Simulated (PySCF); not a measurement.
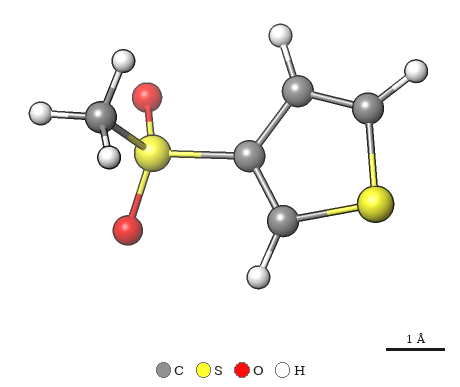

Starting structure of C₅H₆O₂S₂. Style: ball-and-stick. Shown at a tilt.

The start comes from GFN2-xTB.

Level of theory: PBE0-D3(BJ)/def2-SVP geometry optimisation, gas phase (PySCF 2.14.0, density-fitted response routines).

```xyz
15

C    -2.1060    0.6652    0.2783
S    -1.2249   -0.7865   -0.3671
O    -1.5916   -1.9316    0.4185
O    -1.4131   -0.8402   -1.7896
C     0.4796   -0.3928   -0.0280
C     1.2626    0.4544   -0.8438
C     2.5165    0.6140   -0.3509
S     2.7546   -0.2697    1.1076
C     1.1461   -0.8592    1.0581
H    -3.1646    0.5105    0.1112
H    -1.8941    0.7409    1.3369
H    -1.7600    1.5386   -0.2589
H     0.8947    0.8927   -1.7524
H     3.3225    1.1945   -0.7531
H     0.7733   -1.5228    1.8114
```

Predict the outcome.

Answer. The energy falls by 2.70 kcal/mol in 7 geometry steps. Largest force component: 1.6 eV/Å at the start, 0.016 eV/Å at the end. The largest move after the best rigid fit is that of O4, 0.11 Å. Largest moves by element: O 0.11 Å, H 0.11 Å, C 0.05 Å, S 0.04 Å. Near-neighbour distances that change, for instance: C1–S2 1.817 → 1.785 Å, S2–O3 1.436 → 1.460 Å, C6–H13 1.074 → 1.090 Å, C1–H10 1.083 → 1.099 Å. Bond angles that change, for instance: O3–S2–O4 118.6° → 121.6°, S2–C1–H10 107.8° → 105.2°.

Final geometry:

```xyz
15

C    -2.1286    0.6334    0.3007
S    -1.2144   -0.7483   -0.3637
O    -1.5565   -1.9207    0.4358
O    -1.3913   -0.7324   -1.8126
C     0.4751   -0.3482   -0.0253
C     1.2868    0.4570   -0.8724
C     2.5534    0.5834   -0.3709
S     2.7478   -0.2814    1.1042
C     1.1281   -0.8260    1.0817
H    -3.1834    0.4084    0.0893
H    -1.9556    0.6938    1.3822
H    -1.8219    1.5530   -0.2130
H     0.9390    0.8891   -1.8108
H     3.3946    1.1269   -0.7998
H     0.7224   -1.4801    1.8526
```

After the run, drawn alike:

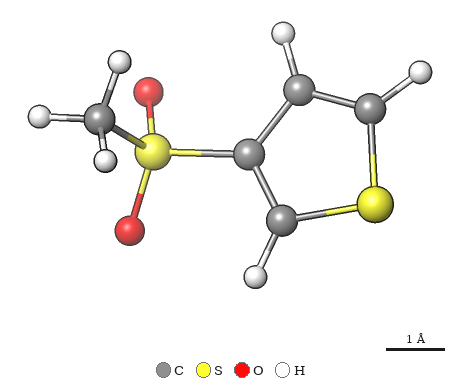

The PBE0-D3(BJ)/def2-SVP geometry optimisation behind this (15 atoms in its input) took 2.7 min on one thread (processor not recorded).
